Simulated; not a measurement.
## TaN$_{4}$H$_{10}$SF: nudged elastic band (part 2 of 2)

Continued. System: TaN$_{4}$H$_{10}$SF. Method: RKS PBE/def2-SVP. It belongs to a series of runs on one base structure; here: band between the two ends.

Geometry of the input (Å):
```
Ta -0.1025  0.1506  -0.1135
N  1.9118  -0.1572  0.1243
H  2.3912  0.1466  0.9809
H  2.5841  -0.2079  -0.6479
F  0.0648  0.6261  1.7680
N  0.1883  0.2399  -2.1095
H  -0.1634  -0.4704  -2.7622
H  0.7187  0.9388  -2.6439
N  -1.2253  1.8160  -0.1785
H  -1.3615  2.4137  0.6447
H  -1.5468  2.2872  -1.0283
N  -1.1358  -1.5283  -0.0787
H  -2.1540  -1.6474  -0.0529
H  -0.6494  -2.4217  0.1205
S  1.5786  -3.5397  0.8701
H  1.2752  -3.2138  2.1570
H  1.8463  -2.2104  0.5631
```

### Log, continued
```
NEB iter  24: max|band force component| = 4.226e-2 eV/Å  barrier→ = 0.1310 eV  barrier← = 0.8332 eV  CI = image 1  Δτ_max = 0.0197 Å  (232 SCF iters)
the calculation of the forces begins
reference -21209.62649649 eV, -779.4393973446 hartree; 38, 38 occupied and 132, 132 virtual orbitals, 1925 factors
1925 factors; their error is unknown
mean field evaluation 1600: about -21208.8527 eV, gradient 1.2e-2 eV
mean field -21208.85267823 eV, -779.4109600481 hartree, gradient 2.4e-5 eV, S^2 0.000000; 1 other end points of the search recorded, 0 dependent functions left out
the calculation of the forces begins
reference -21208.85275035 eV, -779.4109626988 hartree; 38, 38 occupied and 132, 132 virtual orbitals, 1925 factors
NEB iter  25: max|band force component| = 4.209e-2 eV/Å  barrier→ = 0.1300 eV  barrier← = 0.8323 eV  CI = image 1  Δτ_max = 0.0000 Å  (285 SCF iters)
```

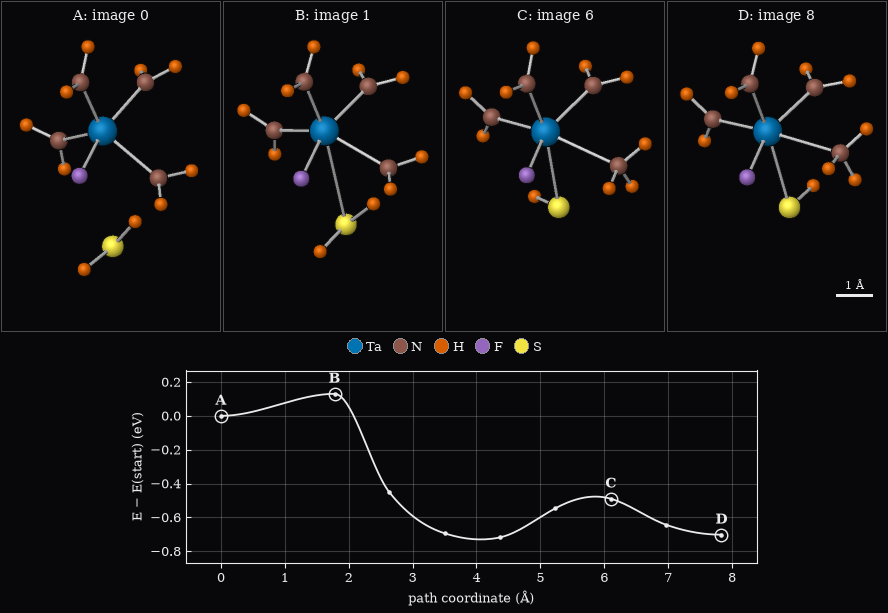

Figure 1. Images of the last band (counted from 0; ball-and-stick, seen at a tilt) above the energy along the path; the line is a cubic interpolation that uses the forces. The highest image is number 1, 0.130 eV above the start and 0.832 eV above the end (the climbing image); the end lies 0.702 eV below the start. A further maximum stands at image 6, −0.490 eV from the start, so the path isn't one elementary step. The path is 7.83 Å long. The band converged in 25 iterations.

```
Total energy: -21208.85275035 eV, -779.4109626988 hartree
Atom 0 at    -0.081249    -0.102063    -0.009316 Å, force    -0.000891     0.037630     0.003573 eV/Å
Atom 1 at     2.026401    -0.001218     0.140316 Å, force    -0.015119     0.007304    -0.015889 eV/Å
Atom 2 at     2.439259     0.420307     0.981092 Å, force     0.000436     0.002852     0.000172 eV/Å
Atom 3 at     2.673189     0.093293    -0.649025 Å, force     0.003104    -0.001956     0.004037 eV/Å
Atom 4 at     0.109431     0.166544     1.909843 Å, force     0.002314    -0.011420     0.005178 eV/Å
Atom 5 at     0.309464    -0.109201    -1.990761 Å, force    -0.004868    -0.009007    -0.012431 eV/Å
Atom 6 at    -0.231429    -0.664692    -2.662893 Å, force    -0.001008     0.000309     0.001364 eV/Å
Atom 7 at     1.065526     0.367520    -2.495318 Å, force     0.004130    -0.000010     0.009700 eV/Å
Atom 8 at    -1.086499     1.601811    -0.066035 Å, force    -0.000420    -0.003994    -0.001262 eV/Å
Atom 9 at    -1.289307     2.139000     0.784460 Å, force     0.000538    -0.002429     0.003258 eV/Å
Atom 10 at    -1.314058     2.135192    -0.908496 Å, force     0.003930    -0.000371    -0.001615 eV/Å
Atom 11 at    -1.465533    -1.527550    -0.127719 Å, force     0.041000    -0.013115    -0.000681 eV/Å
Atom 12 at    -2.480843    -1.384233    -0.145291 Å, force    -0.002109     0.002548     0.002780 eV/Å
Atom 13 at    -1.223942    -2.522514    -0.059582 Å, force    -0.030855    -0.008111    -0.004954 eV/Å
Atom 14 at     1.478122    -2.990729     0.587925 Å, force    -0.003445     0.012517     0.006996 eV/Å
Atom 15 at     1.289964    -2.771236     1.918951 Å, force     0.003650     0.002288    -0.009264 eV/Å
Atom 16 at     2.001703    -1.627932     0.405051 Å, force    -0.000385    -0.015036     0.009036 eV/Å
Dipole moment:    -0.222132     0.470426    -0.519284 e Å
this run last wrote the band of iteration 25 to [file]; this run last wrote the band within `neb.f_tol` of iteration 24 to [file]
```

### The last band as extended XYZ (Å, eV, eV/Å)
```
17
Properties=species:S:1:pos:R:3:forces:R:3 image=0 energy=-21208.98272
Ta   -0.1025    0.1506   -0.1135    0.0034  -0.0050  -0.0026
N     1.9118   -0.1572    0.1243    0.0181   0.0015  -0.0015
H     2.3912    0.1466    0.9809   -0.0056   0.0030   0.0010
H     2.5841   -0.2079   -0.6479   -0.0006  -0.0023   0.0017
F     0.0648    0.6261    1.7680   -0.0037  -0.0003   0.0145
N     0.1883    0.2399   -2.1095   -0.0047   0.0048  -0.0258
H    -0.1634   -0.4704   -2.7622    0.0066   0.0208   0.0168
H     0.7187    0.9388   -2.6439   -0.0081  -0.0189   0.0123
N    -1.2253    1.8160   -0.1785   -0.0033   0.0166  -0.0099
H    -1.3615    2.4137    0.6447    0.0060  -0.0107  -0.0103
H    -1.5468    2.2872   -1.0283   -0.0034  -0.0029   0.0045
N    -1.1358   -1.5283   -0.0787   -0.0083  -0.0278   0.0067
H    -2.1540   -1.6474   -0.0529    0.0118   0.0036  -0.0008
H    -0.6494   -2.4217    0.1205   -0.0059   0.0215  -0.0005
S     1.5786   -3.5397    0.8701    0.0015  -0.0060   0.0096
H     1.2752   -3.2138    2.1570    0.0009  -0.0034  -0.0088
H     1.8463   -2.2104    0.5631   -0.0048   0.0056  -0.0069
17
Properties=species:S:1:pos:R:3:forces:R:3 image=2 energy=-21209.43419
Ta   -0.0860   -0.2984    0.0132    0.0074  -0.1294   0.0099
N     2.1999   -0.0646    0.1706    0.1074  -0.0387   0.0223
H     2.5056    0.4467    1.0084    0.0562   0.0295   0.0018
H     2.7655    0.2092   -0.6402    0.0643   0.0584  -0.0017
F     0.1716    0.1101    1.8984    0.0420  -0.0182  -0.0070
N     0.3395   -0.1661   -1.9513    0.0107  -0.0571   0.0278
H    -0.2170   -0.6759   -2.6468    0.0112  -0.0139   0.0021
H     1.0585    0.3755   -2.4440    0.0019  -0.0200   0.0260
N    -1.0246    1.4771   -0.0177    0.0362  -0.0530   0.0282
H    -1.2928    2.0020    0.8254    0.0161  -0.0912   0.0171
H    -1.3072    2.0046   -0.8516    0.0269  -0.1010   0.0118
N    -1.5904   -1.5625   -0.1489   -0.0703  -0.0345  -0.0180
H    -2.5968   -1.3808   -0.1747   -0.0822   0.0274  -0.0184
H    -1.3584   -2.5589   -0.0466   -0.1246  -0.0203   0.0113
S     1.1593   -2.8187    0.4615   -0.2233   0.1225  -0.0390
H     1.1888   -2.7522    1.8239   -0.0770   0.0303  -0.0356
H     2.3048   -1.1248    0.3336    0.1969   0.3093  -0.0388
17
Properties=species:S:1:pos:R:3:forces:R:3 image=3 energy=-21209.67690
Ta   -0.0745   -0.4623    0.0171    0.0054  -0.0425   0.0030
N     2.2607    0.1281    0.1636    0.0229   0.0167  -0.0039
H     2.4594    0.6698    1.0152   -0.0035   0.0405  -0.0055
H     2.8057    0.5200   -0.6143    0.0033   0.0564   0.0033
F     0.2122   -0.0722    1.9067    0.0114  -0.0223   0.0063
N     0.3823   -0.3332   -1.9368    0.0083  -0.0243   0.0174
H    -0.1883   -0.7960   -2.6528    0.0044  -0.0140  -0.0080
H     1.1443    0.1737   -2.3983    0.0074  -0.0383  -0.0065
N    -0.9581    1.3507    0.0300    0.0109  -0.0131   0.0145
H    -1.2265    1.8613    0.8808    0.0148  -0.0205   0.0109
H    -1.2385    1.8887   -0.7974    0.0131  -0.0183   0.0117
N    -1.7256   -1.5520   -0.1699   -0.0093   0.0082  -0.0044
H    -2.6973   -1.2324   -0.2235   -0.0187   0.0240  -0.0051
H    -1.6657   -2.5740   -0.1106   -0.0660  -0.0024  -0.0091
S     1.1177   -2.7509    0.4080   -0.0127   0.0038  -0.0242
H     1.0316   -2.7485    1.7676   -0.0283   0.0019   0.0050
H     2.5809   -0.8485    0.3276    0.0368   0.0443  -0.0055
17
Properties=species:S:1:pos:R:3:forces:R:3 image=5 energy=-21209.52864
Ta    0.0018   -0.4403    0.0658   -0.0074  -0.0113  -0.0195
N     2.3282    0.1789    0.1688   -0.0071  -0.0087  -0.0033
H     2.4486    0.5786    1.1107   -0.0160   0.0107   0.0003
H     2.7322    0.8344   -0.5132    0.0085   0.0053   0.0054
F     0.2966    0.1525    1.9040   -0.0061  -0.0411   0.0046
N     0.4279   -0.3521   -1.8984    0.0040   0.0096  -0.0174
H    -0.1021   -0.9343   -2.5564    0.0095   0.0026  -0.0113
H     1.1489    0.1595   -2.4144   -0.0002   0.0161  -0.0100
N    -0.9496    1.3412   -0.0319    0.0084  -0.0015   0.0052
H    -1.2364    1.8862    0.7911    0.0037  -0.0082   0.0073
H    -1.2980    1.7899   -0.8861    0.0059   0.0032   0.0079
N    -1.6708   -1.5231    0.0050   -0.0051  -0.0078  -0.0057
H    -2.6194   -1.1360    0.0221   -0.0068   0.0093   0.0176
H    -1.6986   -2.5456    0.0571   -0.0039  -0.0002  -0.0388
S     1.2089   -2.6838    0.4478    0.0104  -0.0347  -0.1442
H     0.3229   -3.3910    1.1930   -0.0084   0.0438   0.1866
H     2.8789   -0.6928    0.1483    0.0105   0.0128   0.0153
17
Properties=species:S:1:pos:R:3:forces:R:3 image=6 energy=-21209.47259
Ta   -0.0003   -0.4111    0.1172   -0.0068  -0.0034   0.0053
N     2.3280    0.1619    0.1873   -0.0013  -0.0018  -0.0031
H     2.4991    0.5475    1.1272    0.0058   0.0024  -0.0008
H     2.7113    0.8224   -0.5013   -0.0055   0.0027   0.0004
F     0.3024    0.2921    1.9131   -0.0003   0.0106   0.0058
N     0.4272   -0.3858   -1.8544   -0.0035  -0.0111   0.0046
H    -0.1205   -0.9435   -2.5179   -0.0063  -0.0062   0.0044
H     1.1675    0.1017   -2.3679   -0.0005  -0.0161   0.0089
N    -0.9644    1.3541   -0.0525   -0.0002   0.0015  -0.0013
H    -1.2515    1.9184    0.7572    0.0044   0.0076  -0.0041
H    -1.3038    1.7826   -0.9200    0.0040  -0.0010  -0.0008
N    -1.6512   -1.5262    0.0147    0.0004   0.0059   0.0044
H    -2.5962   -1.1367   -0.0560    0.0008   0.0020  -0.0110
H    -1.6991   -2.5367    0.1749   -0.0022   0.0042   0.0211
S     1.1924   -2.5590    0.9315   -0.0045   0.0157   0.0645
H     0.3283   -3.5346    0.5478    0.0213  -0.0114  -0.0959
H     2.8511   -0.7249    0.1123   -0.0055  -0.0017  -0.0021
17
Properties=species:S:1:pos:R:3:forces:R:3 image=8 energy=-21209.68494
Ta   -0.1055   -0.5102    0.1519    0.0184   0.0035  -0.0123
N     2.1979    0.2897    0.2451    0.0082  -0.0082   0.0015
H     2.2479    0.8347    1.1176    0.0040  -0.0085  -0.0088
H     2.6380    0.8455   -0.4996   -0.0017   0.0149   0.0007
F     0.1557    0.0403    2.0062   -0.0007  -0.0039  -0.0001
N     0.4100   -0.6815   -1.7881    0.0164  -0.0074  -0.0048
H    -0.1833   -1.1816   -2.4594    0.0003   0.0000  -0.0005
H     1.2617   -0.3750   -2.2696   -0.0238  -0.0029   0.0132
N    -0.8042    1.3759   -0.0463    0.0058   0.0029   0.0072
H    -1.0027    1.9942    0.7498   -0.0037   0.0043  -0.0059
H    -0.9790    1.8715   -0.9269    0.0016   0.0012   0.0026
N    -1.8611   -1.4393    0.0310   -0.0022   0.0035  -0.0020
H    -2.7700   -0.9941   -0.1317    0.0016  -0.0032   0.0029
H    -1.9819   -2.4303    0.2652   -0.0018  -0.0035  -0.0035
S     1.0440   -2.6310    0.9931   -0.0040  -0.0080   0.0086
H     1.1986   -3.2208   -0.2257   -0.0033  -0.0012  -0.0026
H     2.7543   -0.5658    0.4007   -0.0151   0.0165   0.0039
```

### Summary

```csv
quantity,value
outcome,converged
"highest image above the start",0.130 eV
"highest image above the end",0.832 eV
hardware,"4 threads of Arm Neoverse V2, 24 GiB of memory available, shared host"
wall time,9.6 min (CPU time 36 min)
peak memory,0.28 GiB
```

### Notes

Whether the highest image is a saddle point, and of what order, was not checked.
